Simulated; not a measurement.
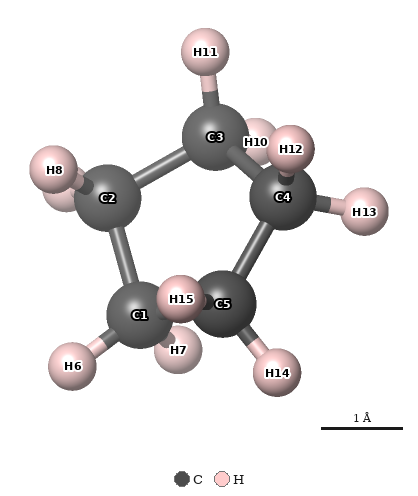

Figure 1. The input geometry (ball-and-stick view, seen at a tilt; atoms are numbered from 1 in the order of the input). Bond lengths as drawn: C–C 1.53 to 1.55 Å and C–H 1.08 to 1.09 Å.

**Frequency calculation, with input and output: C$_{5}$H$_{10}$**

- system: C$_{5}$H$_{10}$
- method: HF/6-31G*, RHF

The geometry was optimised with HF/6-31G*. Figures and captions count atoms from 1; the log counts them from 0 in places.

**Input file**
```yaml
crystal:
  periodic: [false, false, false]
  atoms:
    - {symbol: C, position_ang: [-0.802359, 0.950460, 0.315575]}
    - {symbol: C, position_ang: [-0.270101, -0.141780, 1.246605]}
    - {symbol: C, position_ang: [0.993193, -0.634953, 0.526362]}
    - {symbol: C, position_ang: [0.677858, -0.506414, -0.985548]}
    - {symbol: C, position_ang: [-0.613663, 0.343958, -1.082049]}
    - {symbol: H, position_ang: [-1.831223, 1.227857, 0.520390]}
    - {symbol: H, position_ang: [-0.196412, 1.847771, 0.420780]}
    - {symbol: H, position_ang: [-0.998969, -0.945946, 1.320141]}
    - {symbol: H, position_ang: [-0.071835, 0.209287, 2.254020]}
    - {symbol: H, position_ang: [1.830993, 0.005268, 0.787413]}
    - {symbol: H, position_ang: [1.268359, -1.645178, 0.809519]}
    - {symbol: H, position_ang: [0.534922, -1.479212, -1.443500]}
    - {symbol: H, position_ang: [1.500466, -0.034439, -1.511953]}
    - {symbol: H, position_ang: [-0.559369, 1.096353, -1.861434]}
    - {symbol: H, position_ang: [-1.461882, -0.293003, -1.316341]}
basis:
  gaussian:
    orbitals: "6-31G*"
hamiltonian:
  xc: hf
phonons:
  temperatures:
    t_min: 298.15
    t_max: 298.15
    t_step: 1
```

Run on 1 thread of Arm Neoverse V1, 24 GiB of memory available, shared host.

Launch command:
```bash
dft run run.yaml --threads 1 --pin off --max-ram 3480MiB --events-out events.jsonl --progress --plain --runs-dir runs
```

**The program's output**
```
Functional definition: HF
  name "HF"
  exchange = exact_x
  correlation = 0
1171 factors; integrals over basis functions are off by at most 3.2e-4 eV
mean field evaluation 1: about -5308.0171 eV, gradient 3.0e1 eV
mean field evaluation 2: about -5308.1098 eV, gradient 3.0e1 eV
mean field evaluation 4: about -5310.6304 eV, gradient 3.9e0 eV
mean field evaluation 8: about -5310.6716 eV, gradient 1.8e-4 eV
mean field -5310.67157486 eV, -195.1635806735 hartree, gradient 1.1e-5 eV, S^2 0.000000; 0 other end points of the search recorded, 0 dependent functions left out
the calculation of the forces begins
reference -5310.67157486 eV, -195.1635806735 hartree; 20, 20 occupied and 75, 75 virtual orbitals, 1171 factors
these checks for a lower state are left out or cut short: stability, starts, cluster_reference, orbital_swaps, neighbouring_geometries, increment
1171 factors; integrals over basis functions are off by at most 3.2e-4 eV
mean field evaluation 16: about -5310.6714 eV, gradient 2.5e-6 eV
mean field -5310.67136791 eV, -195.1635730683 hartree, gradient 2.7e-6 eV, S^2 0.000000; 0 other end points of the search recorded, 0 dependent functions left out
[... from here on the field's lines of each further geometry are left out, up to the last ...]
the calculation of the forces begins
reference -5310.67155040 eV, -195.1635797749 hartree; 20, 20 occupied and 75, 75 virtual orbitals, 1171 factors
these checks for a lower state are left out or cut short: stability, starts, cluster_reference, orbital_swaps, neighbouring_geometries, increment
1171 factors; integrals over basis functions are off by at most 3.2e-4 eV
mean field -5310.67155385 eV, -195.1635799015 hartree, gradient 8.0e-7 eV, S^2 0.000000; 0 other end points of the search recorded, 0 dependent functions left out
the calculation of the forces begins
reference -5310.67155385 eV, -195.1635799015 hartree; 20, 20 occupied and 75, 75 virtual orbitals, 1171 factors
Total energy: -5310.67157486 eV, -195.1635806735 hartree
Atom 0 at    -0.802359     0.950460     0.315575 Å, force     0.001534     0.000088    -0.000177 eV/Å
Atom 1 at    -0.270101    -0.141780     1.246605 Å, force    -0.000576    -0.000818    -0.001202 eV/Å
Atom 2 at     0.993193    -0.634953     0.526362 Å, force     0.000002     0.001046    -0.000510 eV/Å
Atom 3 at     0.677858    -0.506414    -0.985548 Å, force    -0.000755     0.000610     0.001168 eV/Å
Atom 4 at    -0.613663     0.343958    -1.082049 Å, force    -0.000079    -0.001041     0.000527 eV/Å
Atom 5 at    -1.831223     1.227857     0.520390 Å, force    -0.000682    -0.000631     0.000074 eV/Å
Atom 6 at    -0.196412     1.847771     0.420780 Å, force    -0.000263     0.000744     0.000187 eV/Å
Atom 7 at    -0.998969    -0.945946     1.320141 Å, force    -0.000313    -0.000280     0.000676 eV/Å
Atom 8 at    -0.071835     0.209287     2.254020 Å, force     0.000496     0.000759     0.000160 eV/Å
Atom 9 at     1.830993     0.005268     0.787413 Å, force     0.000815    -0.000079     0.000074 eV/Å
Atom 10 at     1.268359    -1.645178     0.809519 Å, force    -0.000483    -0.000689     0.000019 eV/Å
Atom 11 at     0.534922    -1.479212    -1.443500 Å, force    -0.000142    -0.000539    -0.000075 eV/Å
Atom 12 at     1.500466    -0.034439    -1.511953 Å, force     0.000336     0.000354    -0.000225 eV/Å
Atom 13 at    -0.559369     1.096353    -1.861434 Å, force     0.000488     0.000674     0.000001 eV/Å
Atom 14 at    -1.461882    -0.293003    -1.316341 Å, force    -0.000377    -0.000199    -0.000699 eV/Å
Dipole moment:    -0.000138     0.000118     0.000205 e Å
Vibrations: 13.46 279.95 588.39 662.65 829.21 889.28 940.88 940.91 967.30 972.47 1053.48 1087.61 1116.45 1135.54 1304.82 1326.41 1354.02 1356.44 1402.17 1442.44 1459.10 1483.84 1495.19 1496.63 1631.16 1637.94 1646.97 1647.47 1675.92 3195.39 3198.42 3205.49 3207.18 3226.42 3238.81 3252.09 3253.96 3255.54 3272.55 cm⁻¹, zero-point energy 4.100405 eV
```

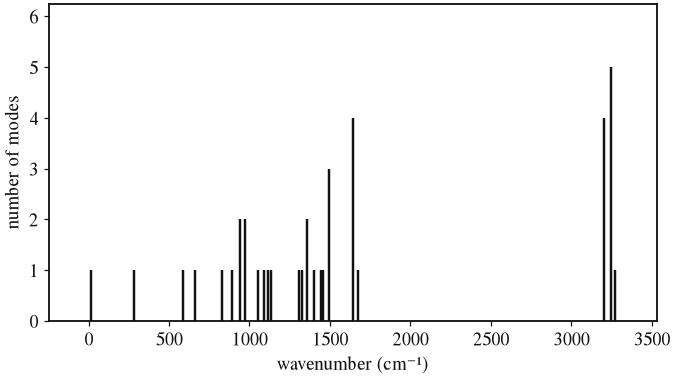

Figure 2. Harmonic vibrational wavenumbers from the force constants; neighbouring modes closer than 15 cm⁻¹ are counted in one stick. 39 modes from 13 to 3273 cm⁻¹, none imaginary.

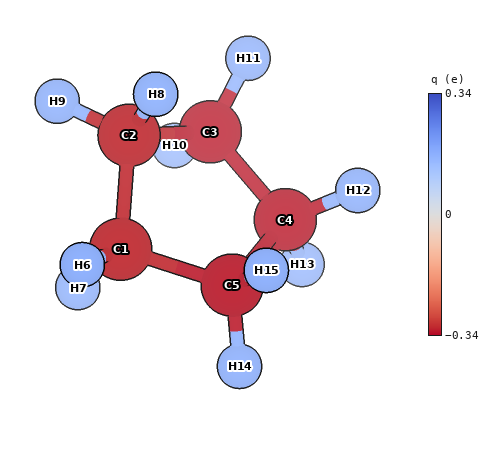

Figure 3. Mulliken charges, as the colour of each atom (ball-and-stick view, seen at a tilt; atoms are numbered from 1 in the order of the input; Mulliken charges depend strongly on the basis). By element: C −0.33 to −0.32 and H +0.16 to +0.17 e.

**Results in brief**

| quantity | value |
| --- | --- |
| outcome | converged |
| total energy | −195.163581 hartree |
| basis functions | 95 |
| largest force | 0.002 eV/Å |
| zero-point energy | 0.150687 hartree |
| dipole moment | 0.00 D |
| wavenumbers, lowest and highest | 13 and 3273 cm⁻¹ |
| wall time | 3.4 min |
| peak memory | 0.18 GiB |
